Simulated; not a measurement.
**Nudged elastic band of CH₉BSi (part 2 of 2)**

The same run, continued: CH₉BSi; RKS PBE0-D4/6-31G*. It belongs to a series of runs on one base structure; here: band between the two ends.

Geometry of the input (Å):
```
B  -0.4050  -0.3037  0.6659
C  0.2156  0.4947  1.9024
H  -0.5533  0.8510  2.5970
H  0.9446  -0.0843  2.4834
H  0.7407  1.3819  1.5275
H  0.4355  -0.8078  -0.0813
H  -1.2630  0.1704  -0.0332
Si -0.2035  -2.4940  0.6663
H  -0.3840  -2.8770  -0.7540
H  1.1759  -2.6329  1.1887
H  -1.0564  -3.4192  1.4790
H  -1.1446  -1.2739  1.1697
```

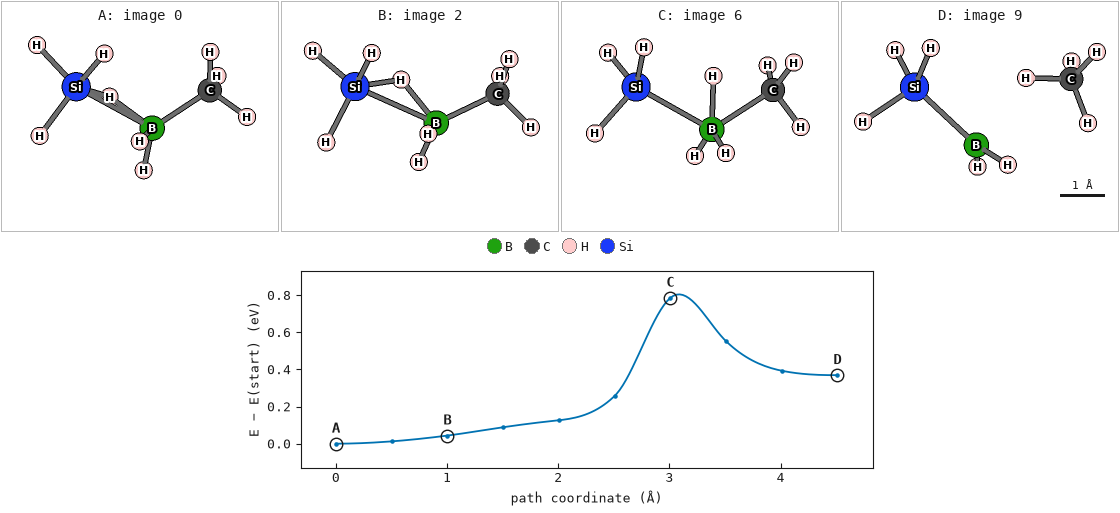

Figure 1. Images of the last band (counted from 0; ball-and-stick, seen at a tilt) above the energy along the path; the line is a cubic interpolation that uses the forces. The highest image is number 6, 0.785 eV above the start and 0.416 eV above the end; the end lies 0.369 eV above the start. The path is 4.51 Å long. The band converged in 23 iterations.

```
Total energy: -9729.53707655 eV, -357.5538926461 hartree
Atom 0 at    -0.203923    -0.465534     0.491310 Å, force     0.044718     0.151035     0.159399 eV/Å
Atom 1 at     0.098277     0.490231     1.944829 Å, force    -0.015668     0.063046    -0.115447 eV/Å
Atom 2 at    -0.678446     0.450457     2.715104 Å, force    -0.005447    -0.009422    -0.086538 eV/Å
Atom 3 at     1.078179     0.360935     2.415732 Å, force    -0.026014    -0.010319    -0.085842 eV/Å
Atom 4 at     0.068150     1.468218     1.468502 Å, force     0.017677     0.161222     0.066387 eV/Å
Atom 5 at     0.746046    -0.297286    -0.223387 Å, force     0.005999    -0.091493     0.037794 eV/Å
Atom 6 at    -1.322141    -0.199474     0.145150 Å, force    -0.004856    -0.090777     0.037437 eV/Å
Atom 7 at    -0.291691    -2.554345     0.579227 Å, force     0.015969     0.024928     0.056557 eV/Å
Atom 8 at    -0.530705    -3.010925    -0.819800 Å, force     0.008083     0.137354     0.016403 eV/Å
Atom 9 at     0.967006    -3.198046     1.057625 Å, force     0.005157    -0.002113     0.000215 eV/Å
Atom 10 at    -1.404125    -3.076751     1.425363 Å, force    -0.003777     0.003034     0.006948 eV/Å
Atom 11 at    -0.024127    -0.962280     1.611846 Å, force    -0.041841    -0.336494    -0.093313 eV/Å
Dipole moment:     0.057555     0.126171     0.291508 e Å
this run last wrote the band of iteration 23 to [file]
```

## The last band as extended XYZ (Å, eV, eV/Å)
```
12
Properties=species:S:1:pos:R:3:forces:R:3 image=0 energy=-9730.32230
B    -0.4050   -0.3037    0.6659   -0.0109  -0.0118   0.0082
C     0.2156    0.4947    1.9024    0.0102   0.0009   0.0062
H    -0.5533    0.8510    2.5970    0.0019  -0.0022  -0.0019
H     0.9446   -0.0843    2.4834   -0.0062   0.0094  -0.0083
H     0.7407    1.3819    1.5275   -0.0083  -0.0103   0.0019
H     0.4355   -0.8078   -0.0813    0.0030  -0.0013  -0.0059
H    -1.2630    0.1704   -0.0332    0.0089   0.0026   0.0001
Si   -0.2035   -2.4940    0.6663   -0.0098   0.0035  -0.0041
H    -0.3840   -2.8770   -0.7540    0.0029   0.0037   0.0177
H     1.1759   -2.6329    1.1887    0.0054  -0.0045  -0.0034
H    -1.0564   -3.4192    1.4790    0.0056  -0.0002  -0.0060
H    -1.1446   -1.2739    1.1697   -0.0027   0.0102  -0.0045
12
Properties=species:S:1:pos:R:3:forces:R:3 image=1 energy=-9730.30983
B    -0.3614   -0.3363    0.7122   -0.0082   0.0025  -0.0011
C     0.2049    0.5738    1.8975    0.0017  -0.0050   0.0000
H    -0.5777    0.8791    2.6010    0.0036   0.0010  -0.0001
H     1.0098    0.1036    2.4743   -0.0038  -0.0163   0.0009
H     0.6155    1.4934    1.4631    0.0132  -0.0084   0.0038
H     0.5237   -0.8358    0.0155   -0.0106  -0.0003  -0.0053
H    -1.2472    0.0494   -0.0057   -0.0031   0.0108  -0.0027
Si   -0.2257   -2.5396    0.6363    0.0033   0.0042   0.0015
H    -0.4609   -2.7736   -0.8063    0.0044  -0.0087   0.0028
H     1.1509   -2.8212    1.1070    0.0057   0.0168   0.0055
H    -1.1310   -3.4761    1.3759    0.0117  -0.0003   0.0070
H    -0.9983   -1.3115    1.3408   -0.0180   0.0038  -0.0124
12
Properties=species:S:1:pos:R:3:forces:R:3 image=2 energy=-9730.27855
B    -0.3059   -0.3666    0.7412   -0.0136   0.0033   0.0012
C     0.1840    0.6405    1.8847    0.0036  -0.0042   0.0011
H    -0.6013    0.8600    2.6164    0.0058   0.0086  -0.0018
H     1.0701    0.2985    2.4306   -0.0020  -0.0235   0.0024
H     0.4445    1.5927    1.4066    0.0251  -0.0100   0.0011
H     0.6080   -0.8140    0.0517   -0.0170  -0.0141   0.0018
H    -1.2632   -0.0920    0.0636   -0.0042   0.0184  -0.0079
Si   -0.2462   -2.5824    0.6177    0.0058   0.0050   0.0035
H    -0.5393   -2.6886   -0.8277    0.0033  -0.0057   0.0015
H     1.1249   -2.9893    1.0044    0.0132   0.0313   0.0041
H    -1.2004   -3.4950    1.3226    0.0232  -0.0108   0.0050
H    -0.7729   -1.3587    1.4996   -0.0432   0.0017  -0.0121
12
Properties=species:S:1:pos:R:3:forces:R:3 image=3 energy=-9730.23367
B    -0.2386   -0.3769    0.7373   -0.0143  -0.0008   0.0034
C     0.1542    0.6786    1.8788    0.0095   0.0043   0.0024
H    -0.6230    0.7895    2.6428    0.0047   0.0181  -0.0028
H     1.0994    0.4514    2.3829    0.0011  -0.0134   0.0052
H     0.2689    1.6582    1.3987    0.0209  -0.0042  -0.0062
H     0.6817   -0.7147    0.0064   -0.0118  -0.0291   0.0176
H    -1.2822   -0.2285    0.1483    0.0013   0.0209  -0.0071
Si   -0.2724   -2.6207    0.6137    0.0161   0.0108  -0.0086
H    -0.5790   -2.6371   -0.8309   -0.0076  -0.0020   0.0045
H     1.0726   -3.1566    0.9324    0.0141   0.0303  -0.0052
H    -1.3000   -3.4452    1.3152    0.0189  -0.0322   0.0002
H    -0.4791   -1.3928    1.5859   -0.0529  -0.0028  -0.0035
12
Properties=species:S:1:pos:R:3:forces:R:3 image=4 energy=-9730.19600
B    -0.1813   -0.3672    0.7054   -0.0104   0.0174  -0.0072
C     0.1247    0.6789    1.8855    0.0066   0.0170   0.0133
H    -0.6406    0.6780    2.6693    0.0010   0.0295  -0.0029
H     1.0992    0.5190    2.3594    0.0019   0.0241   0.0024
H     0.1364    1.6843    1.4482    0.0086   0.0094  -0.0145
H     0.7184   -0.5589   -0.0896   -0.0006  -0.0289   0.0187
H    -1.2877   -0.3392    0.2107    0.0112  -0.0099   0.0125
Si   -0.2958   -2.6356    0.6161    0.0088  -0.0099   0.0107
H    -0.5616   -2.6406   -0.8355   -0.0042   0.0314  -0.0032
H     0.9854   -3.3171    0.9325    0.0019  -0.0078  -0.0185
H    -1.4146   -3.2999    1.3375    0.0005  -0.0372  -0.0109
H    -0.1800   -1.3964    1.5721   -0.0253  -0.0350  -0.0005
12
Properties=species:S:1:pos:R:3:forces:R:3 image=5 energy=-9730.06521
B    -0.1738   -0.3474    0.6043    0.0449   0.1769   0.1622
C     0.1109    0.5936    1.8984   -0.0034   0.1550  -0.0754
H    -0.6588    0.5058    2.6745    0.0002   0.0778  -0.0646
H     1.0831    0.4019    2.3684   -0.0168   0.0788  -0.0663
H     0.1090    1.6215    1.5324    0.0247   0.2273   0.0909
H     0.7273   -0.3977   -0.2034   -0.0256  -0.1399   0.0338
H    -1.3024   -0.2909    0.1669    0.0227  -0.1497   0.0236
Si   -0.3024   -2.5910    0.6264    0.0128  -0.0655   0.0645
H    -0.5481   -2.8349   -0.8144    0.0150   0.2471   0.0145
H     0.9551   -3.2670    1.0366    0.0113  -0.0821  -0.0183
H    -1.4412   -3.1113    1.4244   -0.0263  -0.0655  -0.0050
H    -0.0562   -1.2773    1.4970   -0.0595  -0.4602  -0.1600
12
Properties=species:S:1:pos:R:3:forces:R:3 image=6 energy=-9729.53705
B    -0.2039   -0.4655    0.4913    0.0447   0.1510   0.1594
C     0.0983    0.4902    1.9448   -0.0157   0.0630  -0.1154
H    -0.6784    0.4505    2.7151   -0.0054  -0.0094  -0.0865
H     1.0782    0.3609    2.4157   -0.0260  -0.0103  -0.0858
H     0.0682    1.4682    1.4685    0.0177   0.1612   0.0664
H     0.7460   -0.2973   -0.2234    0.0060  -0.0915   0.0378
H    -1.3221   -0.1995    0.1452   -0.0049  -0.0908   0.0374
Si   -0.2917   -2.5543    0.5792    0.0160   0.0249   0.0566
H    -0.5307   -3.0109   -0.8198    0.0081   0.1374   0.0164
H     0.9670   -3.1980    1.0576    0.0052  -0.0021   0.0002
H    -1.4041   -3.0768    1.4254   -0.0038   0.0030   0.0069
H    -0.0241   -0.9623    1.6118   -0.0418  -0.3365  -0.0933
12
Properties=species:S:1:pos:R:3:forces:R:3 image=7 energy=-9729.77012
B    -0.2343   -0.6037    0.3182   -0.0389  -0.1707  -0.2226
C     0.1105    0.4525    2.0673    0.0324  -0.0419   0.1508
H    -0.6883    0.4904    2.8070    0.0006   0.0459   0.1283
H     1.0994    0.4000    2.5215    0.0439   0.0498   0.1259
H     0.0518    1.3216    1.4163   -0.0212  -0.1915  -0.0638
H     0.7444   -0.2240   -0.2560   -0.0182   0.0952  -0.0510
H    -1.3057   -0.1228    0.0909    0.0063   0.1005  -0.0562
Si   -0.2998   -2.6096    0.5331   -0.0115  -0.0788  -0.0572
H    -0.5261   -3.1262   -0.8461   -0.0150  -0.1524  -0.0349
H     0.9607   -3.2191    1.0603   -0.0059  -0.0254  -0.0144
H    -1.4110   -3.0995    1.4063   -0.0012  -0.0315  -0.0118
H     0.0008   -0.6544    1.6928    0.0287   0.4009   0.1068
12
Properties=species:S:1:pos:R:3:forces:R:3 image=8 energy=-9729.92936
B    -0.2648   -0.7001    0.0990   -0.0082  -0.0226  -0.0548
C     0.1313    0.5042    2.2088    0.0026   0.0115   0.0372
H    -0.6686    0.5825    2.9464    0.0076   0.0230   0.0387
H     1.1167    0.4887    2.6764    0.0078   0.0219   0.0380
H     0.0647    1.3150    1.4864    0.0035  -0.0009   0.0208
H     0.7345   -0.2134   -0.3475   -0.0061   0.0035  -0.0270
H    -1.2940   -0.1012   -0.0298   -0.0015   0.0074  -0.0273
Si   -0.3161   -2.6835    0.4689   -0.0036  -0.0227  -0.0207
H    -0.5296   -3.3399   -0.8578   -0.0046  -0.0537  -0.0014
H     0.9495   -3.2302    1.0445    0.0001  -0.0019  -0.0093
H    -1.4303   -3.1088    1.3686   -0.0013  -0.0030  -0.0079
H     0.0093   -0.5082    1.7476    0.0037   0.0375   0.0137
12
Properties=species:S:1:pos:R:3:forces:R:3 image=9 energy=-9729.95319
B    -0.2998   -0.7886   -0.0788    0.0006   0.0114   0.0192
C     0.1450    0.5808    2.3236   -0.0064   0.0146   0.0005
H    -0.6913    0.7384    3.0086    0.0266  -0.0051  -0.0171
H     1.0917    0.5496    2.8678   -0.0177   0.0072  -0.0065
H     0.1698    1.3721    1.5724   -0.0005  -0.0257   0.0237
H     0.6996   -0.2657   -0.4825   -0.0034  -0.0054  -0.0064
H    -1.3222   -0.1683   -0.1523    0.0033  -0.0026  -0.0078
Si   -0.3142   -2.7463    0.4150   -0.0001  -0.0210  -0.0107
H    -0.5619   -3.4991   -0.8571    0.0037   0.0066   0.0171
H     0.9792   -3.2388    0.9763   -0.0149   0.0056  -0.0058
H    -1.3998   -3.1213    1.3695    0.0108   0.0040  -0.0080
H     0.0063   -0.4078    1.8490   -0.0018   0.0103   0.0018
```

## Key numbers

| quantity | value |
| --- | --- |
| outcome | converged |
| highest image above the start | 0.785 eV |
| highest image above the end | 0.416 eV |
| hardware | 1 thread of AMD EPYC (Zen 3), 24 GiB of memory available, shared host |
| wall time | 6.8 min |
| peak memory | 0.15 GiB |

## Notes

Whether the highest image is a saddle point, and of what order, was not checked.
